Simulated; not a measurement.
## Molecular dynamics of AlH₃O₂ (part 1 of 4)

- system: AlH₃O₂
- method: RKS B3LYP/6-31G*

It belongs to a series of runs on one base structure; here: dynamics from the last frame of an earlier run.

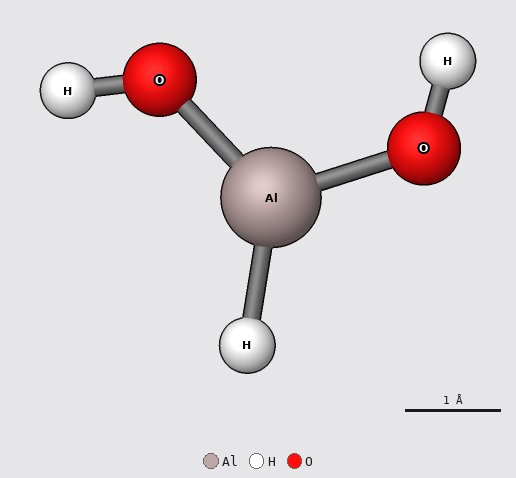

The starting structure (ball-and-stick view, seen on its broad side). Sticks mark near contacts. Bond lengths as drawn: Al–H 1.58 Å, Al–O 1.70 to 1.72 Å and H–O 0.95 to 0.98 Å.

Summary

```json
{"quantity": "outcome", "value": "finished"}
{"quantity": "mean temperature over the second half", "value": "140 K"}
{"quantity": "trajectory", "value": "150 steps, 75 fs"}
{"quantity": "ensemble", "value": "nvt_nose_hoover"}
{"quantity": "temperature in the input", "value": "200.0 K"}
{"quantity": "time step", "value": "0.5 fs"}
{"quantity": "potential energy (last step)", "value": "−10742.2401 eV"}
{"quantity": "mean-field energy (last step)", "value": "−10742.2401 eV"}
{"quantity": "largest force (length of the vector) (last step)", "value": "1.843 eV/Å"}
{"quantity": "hardware", "value": "1 thread of Arm Neoverse V1, 24 GiB of memory available, shared host"}
{"quantity": "wall time", "value": "3.7 min"}
{"quantity": "peak memory", "value": "0.093 GiB"}
```

Remarks

So short a trajectory is not equilibrated. The mean temperature stays far from the 200 K of the thermostat over the second half: the run isn't equilibrated.

Input
```yaml
crystal:
  periodic: [false, false, false]
  atoms:
    - { symbol: Al, position_ang: [0.03495, -0.182121, 0.097481] }
    - { symbol: H, position_ang: [-0.057667, 0.158628, 1.633434] }
    - { symbol: O, position_ang: [1.595657, -0.31902, -0.561387] }
    - { symbol: H, position_ang: [1.748753, -0.571464, -1.468795] }
    - { symbol: O, position_ang: [-1.271548, -0.503649, -0.977037] }
    - { symbol: H, position_ang: [-2.225538, -0.467358, -0.771091] }
basis:
  gaussian: { orbitals: "6-31G*" }
hamiltonian:
  xc: b3lyp
md:
  timestep: 0.5
  n_steps: 150
  ensemble: nvt_nose_hoover
  temperature: 200.0
  initial_velocities: maxwell_boltzmann
  seed: 113126
  nose_hoover: { tau: 300.0, chain_length: 5 }
```

Launch command:
```bash
dft run input.yaml --threads 1 --pin off --max-ram 2048MiB --backend cpu --events-out ev --progress --plain --runs-dir out
```

What the program printed
```
Engine: dft, aarch64-unknown-linux-gnu
Functional definition: B3LYP
  parameter a0 = 0.2
  parameter ax = 0.72
  parameter ac = 0.81
  exchange = (1 - a0 - ax)*slater_x + ax*b88_x + a0*exact_x
  correlation = (1 - ac)*vwn_rpa_c + ac*lyp_c
545 factors; integrals over basis functions are off by at most 5.2e-4 eV
mean field evaluation 1: about -10732.4275 eV, gradient 7.6e1 eV
mean field evaluation 2: about -10704.5566 eV, gradient 1.4e2 eV
mean field evaluation 4: about -10742.2977 eV, gradient 1.8e0 eV
mean field evaluation 8: about -10742.3079 eV, gradient 2.3e-2 eV
mean field -10742.30794690 eV, -394.7725356506 hartree, gradient 6.5e-5 eV, S^2 0.000000; 0 other end points of the search recorded, 0 dependent functions left out
the calculation of the forces begins
reference -10742.30817789 eV, -394.7725441396 hartree; 16, 16 occupied and 39, 39 virtual orbitals, 545 factors
md step     0: t =     0.00 fs  T =   200.0 K  F+E_penalty+E_count = -10742.30794690 eV  E_kin = 0.103408 eV  conserved = -10742.20453890 eV  (22 SCF iters)
these checks for a lower state are left out or cut short: starts, cluster_reference, orbital_swaps, neighbouring_geometries, increment
545 factors; integrals over basis functions are off by at most 5.2e-4 eV
mean field evaluation 16: about -10742.2920 eV, gradient 4.3e-2 eV
mean field -10742.29199226 eV, -394.7719493286 hartree, gradient 8.7e-5 eV, S^2 0.000000; 0 other end points of the search recorded, 0 dependent functions left out
the calculation of the forces begins
reference -10742.29222334 eV, -394.7719578206 hartree; 16, 16 occupied and 39, 39 virtual orbitals, 545 factors
md step     1: t =     0.50 fs  T =   170.1 K  F+E_penalty+E_count = -10742.29199226 eV  E_kin = 0.087923 eV  conserved = -10742.20406886 eV  (23 SCF iters)
[... from here on the SCF iterations and repeated set-up lines of each step are left out, up to the last step ...]
md step     2: t =     1.00 fs  T =   139.0 K  F+E_penalty+E_count = -10742.27546628 eV  E_kin = 0.071845 eV  conserved = -10742.20362169 eV  (23 SCF iters)
md step     3: t =     1.50 fs  T =   119.8 K  F+E_penalty+E_count = -10742.26533499 eV  E_kin = 0.061944 eV  conserved = -10742.20339130 eV  (24 SCF iters)
md step     4: t =     2.00 fs  T =   119.5 K  F+E_penalty+E_count = -10742.26523875 eV  E_kin = 0.061786 eV  conserved = -10742.20345328 eV  (25 SCF iters)
md step     5: t =     2.50 fs  T =   136.4 K  F+E_penalty+E_count = -10742.27425395 eV  E_kin = 0.070499 eV  conserved = -10742.20375588 eV  (24 SCF iters)
md step     6: t =     3.00 fs  T =   161.5 K  F+E_penalty+E_count = -10742.28765012 eV  E_kin = 0.083485 eV  conserved = -10742.20416677 eV  (23 SCF iters)
md step     7: t =     3.50 fs  T =   182.7 K  F+E_penalty+E_count = -10742.29896977 eV  E_kin = 0.094444 eV  conserved = -10742.20452862 eV  (23 SCF iters)
md step     8: t =     4.00 fs  T =   189.3 K  F+E_penalty+E_count = -10742.30257398 eV  E_kin = 0.097887 eV  conserved = -10742.20469041 eV  (23 SCF iters)
md step     9: t =     4.50 fs  T =   177.0 K  F+E_penalty+E_count = -10742.29606145 eV  E_kin = 0.091524 eV  conserved = -10742.20454237 eV  (22 SCF iters)
md step    10: t =     5.00 fs  T =   150.5 K  F+E_penalty+E_count = -10742.28190250 eV  E_kin = 0.077813 eV  conserved = -10742.20409451 eV  (22 SCF iters)
md step    11: t =     5.50 fs  T =   122.9 K  F+E_penalty+E_count = -10742.26709785 eV  E_kin = 0.063549 eV  conserved = -10742.20355533 eV  (23 SCF iters)
md step    12: t =     6.00 fs  T =   109.5 K  F+E_penalty+E_count = -10742.25986298 eV  E_kin = 0.056601 eV  conserved = -10742.20326913 eV  (24 SCF iters)
md step    13: t =     6.50 fs  T =   118.0 K  F+E_penalty+E_count = -10742.26447389 eV  E_kin = 0.061022 eV  conserved = -10742.20346029 eV  (23 SCF iters)
md step    14: t =     7.00 fs  T =   143.1 K  F+E_penalty+E_count = -10742.27801438 eV  E_kin = 0.074009 eV  conserved = -10742.20401491 eV  (23 SCF iters)
md step    15: t =     7.50 fs  T =   169.3 K  F+E_penalty+E_count = -10742.29207860 eV  E_kin = 0.087523 eV  conserved = -10742.20456693 eV  (23 SCF iters)
md step    16: t =     8.00 fs  T =   180.7 K  F+E_penalty+E_count = -10742.29820013 eV  E_kin = 0.093419 eV  conserved = -10742.20479402 eV  (23 SCF iters)
md step    17: t =     8.50 fs  T =   170.5 K  F+E_penalty+E_count = -10742.29276599 eV  E_kin = 0.088168 eV  conserved = -10742.20461303 eV  (23 SCF iters)
md step    18: t =     9.00 fs  T =   143.7 K  F+E_penalty+E_count = -10742.27842356 eV  E_kin = 0.074275 eV  conserved = -10742.20416571 eV  (23 SCF iters)
md step    19: t =     9.50 fs  T =   112.8 K  F+E_penalty+E_count = -10742.26201207 eV  E_kin = 0.058336 eV  conserved = -10742.20369507 eV  (22 SCF iters)
md step    20: t =    10.00 fs  T =    91.7 K  F+E_penalty+E_count = -10742.25083017 eV  E_kin = 0.047435 eV  conserved = -10742.20341567 eV  (24 SCF iters)
md step    21: t =    10.50 fs  T =    88.7 K  F+E_penalty+E_count = -10742.24927045 eV  E_kin = 0.045866 eV  conserved = -10742.20342580 eV  (24 SCF iters)
md step    22: t =    11.00 fs  T =   103.6 K  F+E_penalty+E_count = -10742.25722304 eV  E_kin = 0.053557 eV  conserved = -10742.20368942 eV  (25 SCF iters)
md step    23: t =    11.50 fs  T =   128.6 K  F+E_penalty+E_count = -10742.27057231 eV  E_kin = 0.066515 eV  conserved = -10742.20408311 eV  (25 SCF iters)
md step    24: t =    12.00 fs  T =   152.2 K  F+E_penalty+E_count = -10742.28312166 eV  E_kin = 0.078693 eV  conserved = -10742.20445711 eV  (23 SCF iters)
md step    25: t =    12.50 fs  T =   163.2 K  F+E_penalty+E_count = -10742.28901585 eV  E_kin = 0.084379 eV  conserved = -10742.20466795 eV  (23 SCF iters)
md step    26: t =    13.00 fs  T =   155.7 K  F+E_penalty+E_count = -10742.28507110 eV  E_kin = 0.080506 eV  conserved = -10742.20460011 eV  (22 SCF iters)
md step    27: t =    13.50 fs  T =   132.2 K  F+E_penalty+E_count = -10742.27254418 eV  E_kin = 0.068355 eV  conserved = -10742.20422677 eV  (23 SCF iters)
md step    28: t =    14.00 fs  T =   103.9 K  F+E_penalty+E_count = -10742.25737502 eV  E_kin = 0.053719 eV  conserved = -10742.20369687 eV  (22 SCF iters)
md step    29: t =    14.50 fs  T =    86.0 K  F+E_penalty+E_count = -10742.24773269 eV  E_kin = 0.044451 eV  conserved = -10742.20332499 eV  (23 SCF iters)
md step    30: t =    15.00 fs  T =    88.8 K  F+E_penalty+E_count = -10742.24923472 eV  E_kin = 0.045895 eV  conserved = -10742.20338533 eV  (24 SCF iters)
md step    31: t =    15.50 fs  T =   110.5 K  F+E_penalty+E_count = -10742.26093062 eV  E_kin = 0.057119 eV  conserved = -10742.20385927 eV  (24 SCF iters)
md step    32: t =    16.00 fs  T =   137.8 K  F+E_penalty+E_count = -10742.27561231 eV  E_kin = 0.071233 eV  conserved = -10742.20443121 eV  (23 SCF iters)
md step    33: t =    16.50 fs  T =   154.3 K  F+E_penalty+E_count = -10742.28448795 eV  E_kin = 0.079794 eV  conserved = -10742.20474930 eV  (23 SCF iters)
md step    34: t =    17.00 fs  T =   150.7 K  F+E_penalty+E_count = -10742.28249836 eV  E_kin = 0.077892 eV  conserved = -10742.20466648 eV  (23 SCF iters)
md step    35: t =    17.50 fs  T =   128.6 K  F+E_penalty+E_count = -10742.27068443 eV  E_kin = 0.066472 eV  conserved = -10742.20427698 eV  (24 SCF iters)
md step    36: t =    18.00 fs  T =    98.9 K  F+E_penalty+E_count = -10742.25488309 eV  E_kin = 0.051144 eV  conserved = -10742.20380764 eV  (24 SCF iters)
md step    37: t =    18.50 fs  T =    75.2 K  F+E_penalty+E_count = -10742.24228902 eV  E_kin = 0.038879 eV  conserved = -10742.20348141 eV  (24 SCF iters)
md step    38: t =    19.00 fs  T =    67.0 K  F+E_penalty+E_count = -10742.23798347 eV  E_kin = 0.034638 eV  conserved = -10742.20341911 eV  (24 SCF iters)
md step    39: t =    19.50 fs  T =    76.3 K  F+E_penalty+E_count = -10742.24299058 eV  E_kin = 0.039456 eV  conserved = -10742.20361107 eV  (25 SCF iters)
md step    40: t =    20.00 fs  T =    97.6 K  F+E_penalty+E_count = -10742.25434753 eV  E_kin = 0.050470 eV  conserved = -10742.20395688 eV  (27 SCF iters)
md step    41: t =    20.50 fs  T =   120.7 K  F+E_penalty+E_count = -10742.26664405 eV  E_kin = 0.062403 eV  conserved = -10742.20432523 eV  (25 SCF iters)
md step    42: t =    21.00 fs  T =   134.7 K  F+E_penalty+E_count = -10742.27413781 eV  E_kin = 0.069641 eV  conserved = -10742.20458629 eV  (25 SCF iters)
md step    43: t =    21.50 fs  T =   132.2 K  F+E_penalty+E_count = -10742.27288439 eV  E_kin = 0.068357 eV  conserved = -10742.20462223 eV  (25 SCF iters)
md step    44: t =    22.00 fs  T =   112.8 K  F+E_penalty+E_count = -10742.26259155 eV  E_kin = 0.058326 eV  conserved = -10742.20436612 eV  (25 SCF iters)
md step    45: t =    22.50 fs  T =    84.6 K  F+E_penalty+E_count = -10742.24752204 eV  E_kin = 0.043740 eV  conserved = -10742.20388667 eV  (26 SCF iters)
md step    46: t =    23.00 fs  T =    61.7 K  F+E_penalty+E_count = -10742.23523040 eV  E_kin = 0.031903 eV  conserved = -10742.20343504 eV  (26 SCF iters)
md step    47: t =    23.50 fs  T =    56.9 K  F+E_penalty+E_count = -10742.23264361 eV  E_kin = 0.029434 eV  conserved = -10742.20332065 eV  (21 SCF iters)
md step    48: t =    24.00 fs  T =    73.3 K  F+E_penalty+E_count = -10742.24146253 eV  E_kin = 0.037924 eV  conserved = -10742.20365308 eV  (27 SCF iters)
md step    49: t =    24.50 fs  T =   101.5 K  F+E_penalty+E_count = -10742.25659462 eV  E_kin = 0.052493 eV  conserved = -10742.20422005 eV  (26 SCF iters)
md step    50: t =    25.00 fs  T =   125.3 K  F+E_penalty+E_count = -10742.26931027 eV  E_kin = 0.064775 eV  conserved = -10742.20466019 eV  (25 SCF iters)
md step    51: t =    25.50 fs  T =   131.6 K  F+E_penalty+E_count = -10742.27266270 eV  E_kin = 0.068057 eV  conserved = -10742.20473711 eV  (25 SCF iters)
md step    52: t =    26.00 fs  T =   117.7 K  F+E_penalty+E_count = -10742.26517491 eV  E_kin = 0.060857 eV  conserved = -10742.20445651 eV  (25 SCF iters)
md step    53: t =    26.50 fs  T =    91.0 K  F+E_penalty+E_count = -10742.25091029 eV  E_kin = 0.047052 eV  conserved = -10742.20400245 eV  (26 SCF iters)
md step    54: t =    27.00 fs  T =    64.4 K  F+E_penalty+E_count = -10742.23674388 eV  E_kin = 0.033289 eV  conserved = -10742.20360389 eV  (26 SCF iters)
md step    55: t =    27.50 fs  T =    49.4 K  F+E_penalty+E_count = -10742.22882446 eV  E_kin = 0.025554 eV  conserved = -10742.20342340 eV  (21 SCF iters)
md step    56: t =    28.00 fs  T =    51.5 K  F+E_penalty+E_count = -10742.22999573 eV  E_kin = 0.026648 eV  conserved = -10742.20350314 eV  (21 SCF iters)
md step    57: t =    28.50 fs  T =    68.5 K  F+E_penalty+E_count = -10742.23905418 eV  E_kin = 0.035433 eV  conserved = -10742.20378040 eV  (26 SCF iters)
md step    58: t =    29.00 fs  T =    92.2 K  F+E_penalty+E_count = -10742.25166990 eV  E_kin = 0.047694 eV  conserved = -10742.20414078 eV  (23 SCF iters)
md step    59: t =    29.50 fs  T =   112.0 K  F+E_penalty+E_count = -10742.26220071 eV  E_kin = 0.057913 eV  conserved = -10742.20445904 eV  (26 SCF iters)
md step    60: t =    30.00 fs  T =   118.6 K  F+E_penalty+E_count = -10742.26574604 eV  E_kin = 0.061314 eV  conserved = -10742.20461181 eV  (25 SCF iters)
md step    61: t =    30.50 fs  T =   108.0 K  F+E_penalty+E_count = -10742.26013962 eV  E_kin = 0.055829 eV  conserved = -10742.20449808 eV  (25 SCF iters)
md step    62: t =    31.00 fs  T =    84.2 K  F+E_penalty+E_count = -10742.24745064 eV  E_kin = 0.043537 eV  conserved = -10742.20410863 eV  (27 SCF iters)
md step    63: t =    31.50 fs  T =    59.0 K  F+E_penalty+E_count = -10742.23392900 eV  E_kin = 0.030519 eV  conserved = -10742.20361009 eV  (26 SCF iters)
md step    64: t =    32.00 fs  T =    46.8 K  F+E_penalty+E_count = -10742.22729665 eV  E_kin = 0.024189 eV  conserved = -10742.20331126 eV  (21 SCF iters)
md step    65: t =    32.50 fs  T =    55.8 K  F+E_penalty+E_count = -10742.23207834 eV  E_kin = 0.028841 eV  conserved = -10742.20344509 eV  (21 SCF iters)
md step    66: t =    33.00 fs  T =    82.2 K  F+E_penalty+E_count = -10742.24620804 eV  E_kin = 0.042476 eV  conserved = -10742.20394527 eV  (26 SCF iters)
md step    67: t =    33.50 fs  T =   111.8 K  F+E_penalty+E_count = -10742.26204624 eV  E_kin = 0.057782 eV  conserved = -10742.20448596 eV  (26 SCF iters)
md step    68: t =    34.00 fs  T =   129.0 K  F+E_penalty+E_count = -10742.27122812 eV  E_kin = 0.066713 eV  conserved = -10742.20474654 eV  (25 SCF iters)
md step    69: t =    34.50 fs  T =   126.0 K  F+E_penalty+E_count = -10742.26954691 eV  E_kin = 0.065170 eV  conserved = -10742.20461884 eV  (25 SCF iters)
md step    70: t =    35.00 fs  T =   105.9 K  F+E_penalty+E_count = -10742.25874056 eV  E_kin = 0.054776 eV  conserved = -10742.20421616 eV  (26 SCF iters)
md step    71: t =    35.50 fs  T =    80.0 K  F+E_penalty+E_count = -10742.24487907 eV  E_kin = 0.041378 eV  conserved = -10742.20376051 eV  (27 SCF iters)
md step    72: t =    36.00 fs  T =    61.5 K  F+E_penalty+E_count = -10742.23497552 eV  E_kin = 0.031784 eV  conserved = -10742.20345788 eV  (26 SCF iters)
md step    73: t =    36.50 fs  T =    59.2 K  F+E_penalty+E_count = -10742.23375864 eV  E_kin = 0.030615 eV  conserved = -10742.20341485 eV  (21 SCF iters)
md step    74: t =    37.00 fs  T =    74.7 K  F+E_penalty+E_count = -10742.24194478 eV  E_kin = 0.038604 eV  conserved = -10742.20361819 eV  (26 SCF iters)
md step    75: t =    37.50 fs  T =   101.9 K  F+E_penalty+E_count = -10742.25637444 eV  E_kin = 0.052689 eV  conserved = -10742.20397101 eV  (26 SCF iters)
md step    76: t =    38.00 fs  T =   130.5 K  F+E_penalty+E_count = -10742.27151364 eV  E_kin = 0.067468 eV  conserved = -10742.20434312 eV  (26 SCF iters)
md step    77: t =    38.50 fs  T =   149.4 K  F+E_penalty+E_count = -10742.28155615 eV  E_kin = 0.077267 eV  conserved = -10742.20459937 eV  (23 SCF iters)
md step    78: t =    39.00 fs  T =   151.5 K  F+E_penalty+E_count = -10742.28262695 eV  E_kin = 0.078337 eV  conserved = -10742.20461519 eV  (25 SCF iters)
md step    79: t =    39.50 fs  T =   136.8 K  F+E_penalty+E_count = -10742.27471919 eV  E_kin = 0.070731 eV  conserved = -10742.20432725 eV  (26 SCF iters)
md step    80: t =    40.00 fs  T =   114.2 K  F+E_penalty+E_count = -10742.26252321 eV  E_kin = 0.059050 eV  conserved = -10742.20382523 eV  (26 SCF iters)
md step    81: t =    40.50 fs  T =    98.3 K  F+E_penalty+E_count = -10742.25385173 eV  E_kin = 0.050828 eV  conserved = -10742.20338602 eV  (26 SCF iters)
md step    82: t =    41.00 fs  T =   101.4 K  F+E_penalty+E_count = -10742.25537271 eV  E_kin = 0.052425 eV  conserved = -10742.20332040 eV  (26 SCF iters)
md step    83: t =    41.50 fs  T =   125.1 K  F+E_penalty+E_count = -10742.26802788 eV  E_kin = 0.064707 eV  conserved = -10742.20370492 eV  (26 SCF iters)
md step    84: t =    42.00 fs  T =   158.7 K  F+E_penalty+E_count = -10742.28595902 eV  E_kin = 0.082067 eV  conserved = -10742.20429054 eV  (25 SCF iters)
md step    85: t =    42.50 fs  T =   185.5 K  F+E_penalty+E_count = -10742.30019814 eV  E_kin = 0.095905 eV  conserved = -10742.20470969 eV  (25 SCF iters)
md step    86: t =    43.00 fs  T =   193.2 K  F+E_penalty+E_count = -10742.30418205 eV  E_kin = 0.099872 eV  conserved = -10742.20474712 eV  (26 SCF iters)
md step    87: t =    43.50 fs  T =   180.2 K  F+E_penalty+E_count = -10742.29712516 eV  E_kin = 0.093150 eV  conserved = -10742.20443156 eV  (25 SCF iters)
md step    88: t =    44.00 fs  T =   155.2 K  F+E_penalty+E_count = -10742.28372433 eV  E_kin = 0.080240 eV  conserved = -10742.20395818 eV  (25 SCF iters)
md step    89: t =    44.50 fs  T =   131.8 K  F+E_penalty+E_count = -10742.27122943 eV  E_kin = 0.068159 eV  conserved = -10742.20355940 eV  (23 SCF iters)
```
